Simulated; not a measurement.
**Geometry relaxation, with input and output: Si$_{2}$NH$_{8}$F**

System: Si$_{2}$NH$_{8}$F.
Method: RKS CAM-B3LYP/def2-SVP.

The input holds or restrains some coordinates. It belongs to a series of runs on one base structure; here: pulled along the bonds that form and break, towards end B. Figures and captions count atoms from 1; the log counts them from 0 in places.

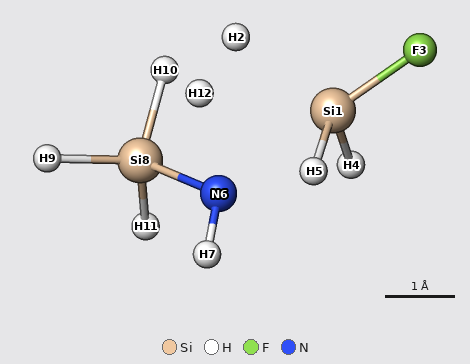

Fig. 1: The structure as given in the input (ball-and-stick view, seen at a tilt; atoms are numbered from 1 in the order of the input). Bond lengths as drawn: F–Si 1.59 Å, H–N 1.06 Å, H–Si 1.46 Å and N–Si 1.82 Å.

Input file
```yaml
crystal:
  periodic: [false, false, false]
  atoms:
    - { symbol: Si, position_ang: [0.0, 0.0, 0.0] }
    - { symbol: H, position_ang: [0.0, 0.0, 1.81] }
    - { symbol: F, position_ang: [1.4994, 0.0, -0.5295] }
    - { symbol: H, position_ang: [-0.6877, 1.1914, -0.4862] }
    - { symbol: H, position_ang: [-0.6877, -1.1914, -0.4862] }
    - { symbol: "N", position_ang: [-2.0118, 0.0, 0.6685] }
    - { symbol: H, position_ang: [-2.7319, -0.6071, 0.1822] }
    - { symbol: Si, position_ang: [-2.5026, 1.0424, 2.0773] }
    - { symbol: H, position_ang: [-3.1705, 0.2206, 3.0824] }
    - { symbol: H, position_ang: [-1.3164, 1.6591, 2.6639] }
    - { symbol: H, position_ang: [-3.4153, 2.0851, 1.6175] }
    - { symbol: H, position_ang: [-0.9927, 0.0, 1.7642] }
basis:
  gaussian: { orbitals: def2-SVP }
hamiltonian:
  xc: cam_b3lyp
relax:
  f_tol: 0.15
  max_steps: 25
  restrain:
    - { distance: [0, 5], at: 1.82, k: 30.0 }
    - { distance: [11, 1], at: 0.66, k: 30.0 }
    - { distance: [0, 1], at: 2.66, k: 30.0 }
    - { distance: [11, 5], at: 2.26, k: 30.0 }
```

Launch command:
```bash
dft run input.yaml --threads 4 --pin off --max-ram 5120MiB --backend cpu --events-out ev --progress --plain --runs-dir out
```

Output
```
The last accepted step is kept in [file] (removed where the run ends without a failure and the disk answers)
Engine: dft, aarch64-unknown-linux-gnu
Functional definition: CAM-B3LYP
  parameter alpha = 0.19
  parameter beta = 0.46
  parameter omega = 0.33/bohr
  parameter ac = 0.81
  exchange = (1 - alpha - beta)*b88_x + beta*b88_x_sr(omega) + alpha*exact_x + beta*exact_x_lr(omega)
  correlation = (1 - ac)*vwn5_c + ac*lyp_c
1083 factors; integrals over basis functions are off by at most 3.5e-4 eV
412 factors; integrals over basis functions are off by at most 6.2e-7 eV
mean field evaluation 1: about -20073.2069 eV, gradient 5.7e1 eV
mean field evaluation 2: about -20060.8775 eV, gradient 9.0e1 eV
mean field evaluation 4: about -20079.7163 eV, gradient 6.3e0 eV
mean field evaluation 8: about -20079.7840 eV, gradient 1.3e-1 eV
mean field evaluation 16: about -20079.7841 eV, gradient 1.0e-4 eV
mean field -20079.78411874 eV, -737.9184557971 hartree, gradient 2.8e-5 eV, S^2 0.000000; 0 other end points of the search recorded, 0 dependent functions left out
the calculation of the forces begins
reference -20079.78425507 eV, -737.9184608072 hartree; 26, 26 occupied and 78, 78 virtual orbitals, 1083 factors
relax step   1: F+E_penalty+E_count = -20079.78411874 eV  Δ(F+E_penalty+E_count) = +0.000e0 eV  max|allowed force component| = 3.520e0 eV/Å  E_restraint = 22.60499877 eV  max|allowed force component, restraints' pulls added| = 2.568e1 eV/Å  Δτ_max = 0.0000 Å  (28 SCF iters, accepted)
  distance Si 0 - N 5 = 2.1200 Å
  distance H 11 - H 1 = 0.9938 Å
  distance Si 0 - H 1 = 1.8100 Å
  distance H 11 - N 5 = 1.4964 Å
these checks for a lower state are left out or cut short: starts, cluster_reference, orbital_swaps, neighbouring_geometries, increment
1083 factors; integrals over basis functions are off by at most 4.0e-4 eV
412 factors; integrals over basis functions are off by at most 6.2e-7 eV
mean field -20079.91430023 eV, -737.9232398787 hartree, gradient 2.2e-5 eV, S^2 0.000000; 0 other end points of the search recorded, 0 dependent functions left out
[... from here on the field's lines of each further geometry are left out, up to the last ...]
relax step   2: F+E_penalty+E_count = -20079.91430023 eV  Δ(F+E_penalty+E_count) = -1.302e-1 eV  max|allowed force component| = 3.251e0 eV/Å  E_restraint = 8.86702268 eV  max|allowed force component, restraints' pulls added| = 1.583e1 eV/Å  Δτ_max = 0.1949 Å  (38 SCF iters, accepted)
relax step   3: F+E_penalty+E_count = -20080.53851064 eV  Δ(F+E_penalty+E_count) = -6.242e-1 eV  max|allowed force component| = 3.613e0 eV/Å  E_restraint = 1.98609707 eV  max|allowed force component, restraints' pulls added| = 7.835e0 eV/Å  Δτ_max = 0.1947 Å  (38 SCF iters, accepted)
relax step   4: F+E_penalty+E_count = -20082.08604676 eV  Δ(F+E_penalty+E_count) = -1.548e0 eV  max|allowed force component| = 3.243e0 eV/Å  E_restraint = 0.03826810 eV  max|allowed force component, restraints' pulls added| = 2.341e0 eV/Å  Δτ_max = 0.1944 Å  (29 SCF iters, accepted)
relax step   5: F+E_penalty+E_count = -20083.09898156 eV  Δ(F+E_penalty+E_count) = -1.013e0 eV  max|allowed force component| = 2.657e0 eV/Å  E_restraint = 0.06547468 eV  max|allowed force component, restraints' pulls added| = 2.654e0 eV/Å  Δτ_max = 0.1945 Å  (30 SCF iters, accepted)
relax step   6: F+E_penalty+E_count = -20083.71720063 eV  Δ(F+E_penalty+E_count) = -6.182e-1 eV  max|allowed force component| = 1.811e0 eV/Å  E_restraint = 0.08173260 eV  max|allowed force component, restraints' pulls added| = 1.496e0 eV/Å  Δτ_max = 0.1963 Å  (28 SCF iters, accepted)
relax step   7: F+E_penalty+E_count = -20084.16305166 eV  Δ(F+E_penalty+E_count) = -4.459e-1 eV  max|allowed force component| = 1.135e0 eV/Å  E_restraint = 0.10973394 eV  max|allowed force component, restraints' pulls added| = 1.619e0 eV/Å  Δτ_max = 0.1949 Å  (28 SCF iters, accepted)
relax step   8: F+E_penalty+E_count = -20084.34667391 eV  Δ(F+E_penalty+E_count) = -1.836e-1 eV  max|allowed force component| = 1.388e0 eV/Å  E_restraint = 0.09248092 eV  max|allowed force component, restraints' pulls added| = 6.702e-1 eV/Å  Δτ_max = 0.2000 Å  (28 SCF iters, accepted)
relax step   9: F+E_penalty+E_count = -20084.48382617 eV  Δ(F+E_penalty+E_count) = -1.372e-1 eV  max|allowed force component| = 1.705e0 eV/Å  E_restraint = 0.17984116 eV  max|allowed force component, restraints' pulls added| = 2.601e0 eV/Å  Δτ_max = 0.1943 Å  (28 SCF iters, accepted)
relax step  10: F+E_penalty+E_count = -20084.51072729 eV  Δ(F+E_penalty+E_count) = -2.690e-2 eV  max|allowed force component| = 1.279e0 eV/Å  E_restraint = 0.11624323 eV  max|allowed force component, restraints' pulls added| = 8.969e-1 eV/Å  Δτ_max = 0.2000 Å  (28 SCF iters, accepted)
relax step  11: F+E_penalty+E_count = -20084.53097580 eV  Δ(F+E_penalty+E_count) = -2.025e-2 eV  max|allowed force component| = 1.890e0 eV/Å  E_restraint = 0.09706723 eV  max|allowed force component, restraints' pulls added| = 4.034e-1 eV/Å  Δτ_max = 0.1930 Å  (25 SCF iters, accepted)
relax step  12: F+E_penalty+E_count = -20084.58008740 eV  Δ(F+E_penalty+E_count) = -4.911e-2 eV  max|allowed force component| = 1.702e0 eV/Å  E_restraint = 0.11244946 eV  max|allowed force component, restraints' pulls added| = 4.027e-1 eV/Å  Δτ_max = 0.1940 Å  (25 SCF iters, accepted)
relax step  13: F+E_penalty+E_count = -20084.59862122 eV  Δ(F+E_penalty+E_count) = -1.853e-2 eV  max|allowed force component| = 1.362e0 eV/Å  E_restraint = 0.10211852 eV  max|allowed force component, restraints' pulls added| = 8.704e-1 eV/Å  Δτ_max = 0.1905 Å  (25 SCF iters, accepted)
relax step  14: F+E_penalty+E_count = -20084.63150515 eV  Δ(F+E_penalty+E_count) = -3.288e-2 eV  max|allowed force component| = 1.511e0 eV/Å  E_restraint = 0.09817703 eV  max|allowed force component, restraints' pulls added| = 5.008e-1 eV/Å  Δτ_max = 0.2000 Å  (25 SCF iters, accepted)
the calculation of the forces begins
reference -20084.64257987 eV, -738.0970009504 hartree; 26, 26 occupied and 78, 78 virtual orbitals, 1083 factors
relax step  15: F+E_penalty+E_count = -20084.64244142 eV  Δ(F+E_penalty+E_count) = -1.094e-2 eV  max|allowed force component| = 1.686e0 eV/Å  E_restraint = 0.08681645 eV  max|allowed force component, restraints' pulls added| = 1.409e-1 eV/Å  Δτ_max = 0.2000 Å  (25 SCF iters, accepted)
```

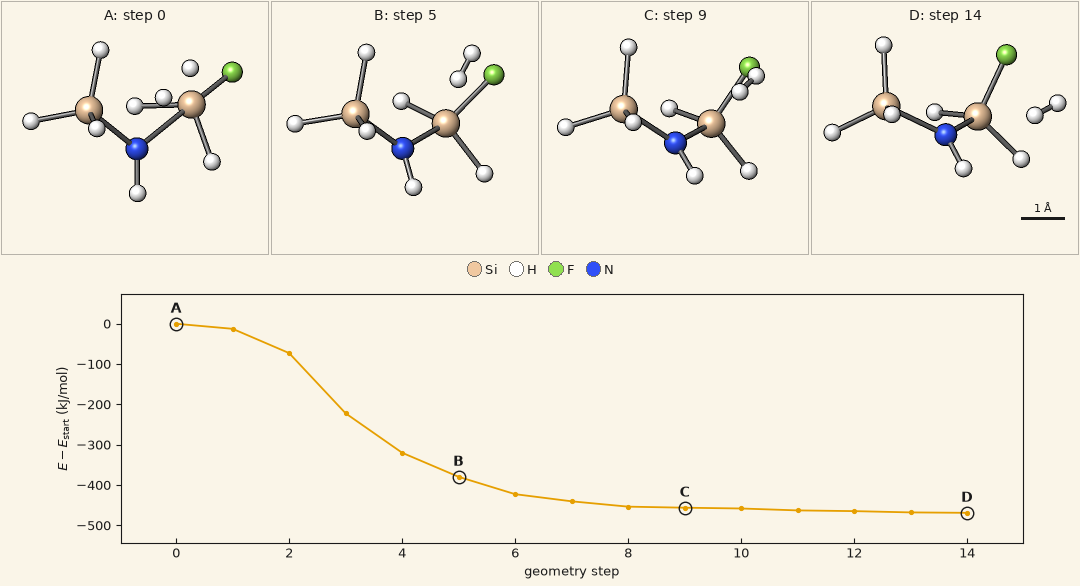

Fig. 2: Frames of the restrained relaxation (ball-and-stick view, seen at a tilt) above the curves, on which the letters mark them (the first geometry is step 0 here and step 1 in the log).

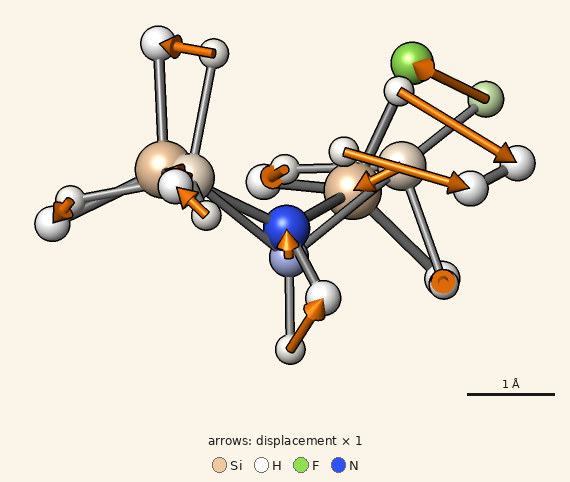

Fig. 3: Start (faint) and end (solid) with the displacements as orange arrows, at true length (ball-and-stick view, seen at a tilt). The two geometries are laid on each other by the best rigid fit. The largest move after the best rigid fit is that of H2, 1.61 Å. Largest moves by element: H 1.61 Å, F 1.35 Å, Si 0.64 Å, N 0.37 Å. Distances before and after: Si1–N6 2.120 → 1.777 Å, H2–H12 0.994 → 0.720 Å, N6–Si8 1.820 → 1.745 Å, N6–H7 1.060 → 1.016 Å. New bonds form: H2–H12 (0.99 → 0.72 Å). Among the angles that change: F3–Si1–N6 178.9° → 111.9°, H4–Si1–N6 70.0° → 110.3°, H5–Si1–N6 70.0° → 108.3°. After 14 geometry steps the energy has fallen by 468.8 kJ/mol. Largest force component: 3.5 eV/Å at the start, 1.7 eV/Å at the end. (Atoms are counted from 1 in the order of the input.)

```
  distance Si 0 - N 5 = 1.7767 Å
  distance H 11 - H 1 = 0.7196 Å
  distance Si 0 - H 1 = 2.6730 Å
  distance H 11 - N 5 = 2.2737 Å
1083 factors; integrals over basis functions are off by at most 4.7e-4 eV
412 factors; integrals over basis functions are off by at most 8.4e-7 eV
mean field -20084.64244142 eV, -738.0969958626 hartree, gradient 3.0e-5 eV, S^2 0.000000; 1 other end points of the search recorded, 0 dependent functions left out
the calculation of the forces begins
reference -20084.64257987 eV, -738.0970009504 hartree; 26, 26 occupied and 78, 78 virtual orbitals, 1083 factors
Total energy: -20084.64257987 eV, -738.0970009504 hartree
Atom 0 at    -0.517323     0.261414    -0.199281 Å, force    -1.076694     0.152948     0.598361 eV/Å
Atom 1 at     0.346831    -1.435709     1.676392 Å, force     1.686429    -0.505048    -0.237751 eV/Å
Atom 2 at     0.882383     0.661778     0.510523 Å, force    -0.002421    -0.020948     0.019906 eV/Å
Atom 3 at    -0.783261     1.365563    -1.153641 Å, force     0.002387    -0.012956     0.022290 eV/Å
Atom 4 at    -0.367431    -1.042281    -0.882660 Å, force     0.006517     0.005394     0.024347 eV/Å
Atom 5 at    -1.843340     0.127742     0.975617 Å, force     0.703422     0.321976    -1.002594 eV/Å
Atom 6 at    -2.233551    -0.807460     1.055004 Å, force    -0.012706     0.021539     0.013336 eV/Å
Atom 7 at    -2.626572     1.375291     1.910667 Å, force     0.029312    -0.013213     0.013947 eV/Å
Atom 8 at    -3.161582     0.757408     3.155703 Å, force    -0.000274     0.022326    -0.003581 eV/Å
Atom 9 at    -1.617460     2.417451     2.244283 Å, force    -0.020855    -0.008288    -0.019059 eV/Å
Atom 10 at    -3.758172     2.042659     1.203597 Å, force    -0.001911    -0.016778    -0.008090 eV/Å
Atom 11 at    -0.337723    -1.323755     1.867896 Å, force    -1.313205     0.053049     0.578890 eV/Å
Dipole moment:    -0.307437    -0.237819    -0.086513 e Å
```

Trajectory as extended XYZ (Å, eV, eV/Å), 9 of the 15 frames kept, from step=1 to step=15
```
12
Properties=species:S:1:pos:R:3:forces:R:3 step=1 energy=-20079.78412
Si    0.0000    0.0000    0.0000   -3.4391   0.2781   0.3810
H     0.0000    0.0000    1.8100    1.1229   0.0322  -1.1847
F     1.4994    0.0000   -0.5295    1.3248  -0.0226   0.3941
H    -0.6877    1.1914   -0.4862    1.5294   0.9634  -0.4783
H    -0.6877   -1.1914   -0.4862    1.2182  -0.9800  -0.1813
N    -2.0118    0.0000    0.6685   -0.9179   1.3388   3.5202
H    -2.7319   -0.6071    0.1822    1.0823   0.4995   1.3997
Si   -2.5026    1.0424    2.0773   -1.8446  -0.6510  -2.3080
H    -3.1705    0.2206    3.0824   -0.2800  -0.1552   0.6298
H    -1.3164    1.6591    2.6639    0.5251   0.1092   0.1104
H    -3.4153    2.0851    1.6175   -0.3986   0.6315   0.1092
H    -0.9927    0.0000    1.7642    0.0775  -2.0439  -2.3920
12
Properties=species:S:1:pos:R:3:forces:R:3 step=3 energy=-20080.53851
Si   -0.2118    0.0037   -0.2670   -1.6997   0.0509   0.6707
H    -0.0038   -0.0083    2.1498    3.6127  -0.0616   1.0711
F     1.4472   -0.0030   -0.4831   -1.5292  -0.1588   1.0705
H    -0.6672    1.2747   -0.5271    0.9181   2.5853  -1.1376
H    -0.6759   -1.2692   -0.5261    0.4920  -2.3509  -1.3864
N    -2.0471    0.0715    0.4833    0.7040   1.4413   2.5241
H    -2.7338   -0.6173    0.1828    0.1988  -0.4384   0.2632
Si   -2.5206    1.0123    2.0013   -0.2261  -0.4101  -1.8742
H    -3.1728    0.2181    3.0866    0.0346  -0.1677  -0.1205
H    -1.3246    1.6569    2.6552   -0.3725  -0.0462  -0.3361
H    -3.4287    2.1016    1.6205   -0.3760   0.3326   0.0409
H    -0.6780   -0.0409    1.9880   -1.7566  -0.7765  -0.7857
12
Properties=species:S:1:pos:R:3:forces:R:3 step=5 energy=-20083.09898
Si   -0.4705    0.0445   -0.2873   -0.4846   0.1944  -0.5423
H     0.2216   -0.0674    2.3192    2.3273   0.2327   0.6743
F     1.2012   -0.0388   -0.2562   -1.1316  -0.0462   1.0511
H    -0.5103    1.4635   -0.7372    0.1586  -0.2104  -0.4153
H    -0.6496   -1.3499   -0.7846   -0.1326   0.3402  -0.5878
N    -2.0673    0.1059    0.5529    2.6567   1.9679   0.8533
H    -2.6408   -0.6445    0.3386   -1.3063  -2.2329  -0.4139
Si   -2.5772    1.0583    1.9265   -0.0191   0.1683   0.3184
H    -3.1701    0.1921    2.9992   -0.0740   0.0162  -0.2471
H    -1.3852    1.6820    2.5722   -0.1240   0.1119  -0.2253
H    -3.5199    2.1449    1.5925   -0.2335   0.0829  -0.1085
H    -0.4489   -0.1906    2.1284   -1.6370  -0.6250  -0.3570
12
Properties=species:S:1:pos:R:3:forces:R:3 step=6 energy=-20083.71720
Si   -0.4984    0.0633   -0.2887   -0.4185   0.0811  -0.6910
H     0.2974   -0.1075    2.2712    1.7629   0.2211   0.4304
F     1.1482   -0.0480   -0.0675   -1.1041  -0.0332   0.8205
H    -0.4879    1.4603   -0.8355   -0.0046  -0.4274  -0.2352
H    -0.6869   -1.2842   -0.9351   -0.0732   0.6130  -0.3115
N    -2.0440    0.0952    0.6154    1.8112   0.7778   0.0408
H    -2.6031   -0.7035    0.4150   -0.4716  -0.9686  -0.0845
Si   -2.5908    1.0899    1.9382   -0.0223   0.0453   0.2817
H    -3.1961    0.2066    2.9819   -0.0693   0.0733  -0.0853
H    -1.4005    1.7403    2.5467   -0.0638   0.1275  -0.0778
H    -3.5615    2.1508    1.5748   -0.1115   0.0040  -0.1211
H    -0.3938   -0.2633    2.1476   -1.2352  -0.5139   0.0331
12
Properties=species:S:1:pos:R:3:forces:R:3 step=8 energy=-20084.34667
Si   -0.5280    0.1158   -0.3457   -0.9082   0.1963  -0.0801
H     0.2717   -0.2858    2.1790    1.3883   0.1425   0.3388
F     1.0082    0.0235    0.2208   -0.5109   0.0072   0.1301
H    -0.4931    1.4313   -1.0411   -0.0617  -0.1890  -0.0473
H    -0.6730   -1.1227   -1.1632   -0.0198   0.2637  -0.0391
N    -1.9869    0.0988    0.6791    0.9429  -0.5477  -0.8253
H    -2.4462   -0.8211    0.6242    0.1826   0.4799   0.0865
Si   -2.5683    1.1406    1.9556   -0.0575   0.0625  -0.0982
H    -3.1574    0.2756    3.0164   -0.0087   0.0477   0.0048
H    -1.4136    1.8995    2.4979   -0.0081   0.0846   0.0253
H    -3.6042    2.1183    1.5090    0.0310  -0.0723  -0.0193
H    -0.4265   -0.4738    2.2322   -0.9700  -0.4754   0.5237
12
Properties=species:S:1:pos:R:3:forces:R:3 step=10 energy=-20084.51073
Si   -0.5450    0.1697   -0.3827   -1.2786   0.3779   0.5015
H     0.1664   -0.6227    2.0829    1.2335  -0.0803   0.1101
F     0.9065    0.2457    0.3450    0.0324  -0.0714  -0.0310
H    -0.6118    1.4429   -1.1390   -0.0247  -0.0726  -0.0576
H    -0.5709   -1.0494   -1.2270    0.0060   0.0506   0.0608
N    -1.9261    0.0805    0.7319    0.7354  -0.0949  -1.2086
H    -2.3013   -0.8659    0.7936   -0.0016   0.1327   0.0152
Si   -2.5320    1.1894    1.9355    0.0539   0.0903  -0.1702
H    -3.0818    0.3977    3.0713    0.0036   0.0085  -0.0193
H    -1.4031    2.0395    2.4043   -0.0527   0.0400   0.0154
H    -3.6073    2.0766    1.4077    0.0011  -0.0025   0.0383
H    -0.5109   -0.7038    2.3405   -0.7082  -0.3784   0.7453
12
Properties=species:S:1:pos:R:3:forces:R:3 step=11 energy=-20084.53098
Si   -0.5402    0.2074   -0.3495   -1.2934  -0.0148   0.3021
H     0.1954   -0.7701    2.0414    1.8900   0.0290  -0.1314
F     0.9133    0.3204    0.3595    0.0740   0.0803   0.0805
H    -0.6435    1.4269   -1.1849   -0.0300   0.0180   0.0817
H    -0.5422   -1.0338   -1.1514    0.0192  -0.0530  -0.0296
N    -1.9129    0.0835    0.7678    0.7994   0.4726  -1.1120
H    -2.2785   -0.8606    0.8496   -0.0130  -0.0136  -0.0045
Si   -2.5464    1.2320    1.9180   -0.0509  -0.0303   0.0862
H    -3.0862    0.4608    3.0735   -0.0029   0.0191  -0.0103
H    -1.4559    2.1299    2.3923   -0.0063  -0.0050  -0.0723
H    -3.6462    2.0813    1.3825    0.0080   0.0054  -0.0521
H    -0.4741   -0.8777    2.2652   -1.3941  -0.5076   0.8618
12
Properties=species:S:1:pos:R:3:forces:R:3 step=13 energy=-20084.59862
Si   -0.5314    0.2288   -0.2737   -1.1521   0.1258   0.4258
H     0.3094   -1.0980    1.8835    1.3616  -0.2355  -0.0050
F     0.9235    0.4964    0.3925   -0.0503  -0.0114   0.1236
H    -0.7393    1.4147   -1.1360   -0.0111  -0.0240  -0.0486
H    -0.4602   -1.0526   -1.0145   -0.0012   0.0385   0.0155
N    -1.8855    0.1013    0.8672    0.8951   0.7739  -0.9783
H    -2.2578   -0.8298    0.9560   -0.1565  -0.4052   0.0432
Si   -2.5955    1.3066    1.9130    0.0185  -0.0722  -0.0618
H    -3.1593    0.6094    3.1013    0.0090   0.0107   0.0162
H    -1.5305    2.2568    2.3289   -0.0134   0.0474  -0.0001
H    -3.6966    2.0829    1.2761    0.0060   0.0118  -0.0240
H    -0.3941   -1.1163    2.0697   -0.9056  -0.2598   0.4935
12
Properties=species:S:1:pos:R:3:forces:R:3 step=15 energy=-20084.64244
Si   -0.5173    0.2614   -0.1993   -1.0767   0.1529   0.5984
H     0.3468   -1.4357    1.6764    1.6864  -0.5050  -0.2378
F     0.8824    0.6618    0.5105   -0.0024  -0.0209   0.0199
H    -0.7833    1.3656   -1.1536    0.0024  -0.0130   0.0223
H    -0.3674   -1.0423   -0.8827    0.0065   0.0054   0.0243
N    -1.8433    0.1277    0.9756    0.7034   0.3220  -1.0026
H    -2.2336   -0.8075    1.0550   -0.0127   0.0215   0.0133
Si   -2.6266    1.3753    1.9107    0.0293  -0.0132   0.0139
H    -3.1616    0.7574    3.1557   -0.0003   0.0223  -0.0036
H    -1.6175    2.4175    2.2443   -0.0209  -0.0083  -0.0191
H    -3.7582    2.0427    1.2036   -0.0019  -0.0168  -0.0081
H    -0.3377   -1.3238    1.8679   -1.3132   0.0530   0.5789
```

Summary

- outcome: converged under the restraints of the input
- total energy: −20084.6426 eV
- mean-field energy: −20084.6426 eV
- largest force (length of the vector) at the end, held atoms and coordinates included: 1.776 eV/Å
- hardware: 4 threads of Arm Neoverse V2, 24 GiB of memory available, shared host
- wall time: 21 s (CPU time 75 s)
- peak memory: 0.27 GiB
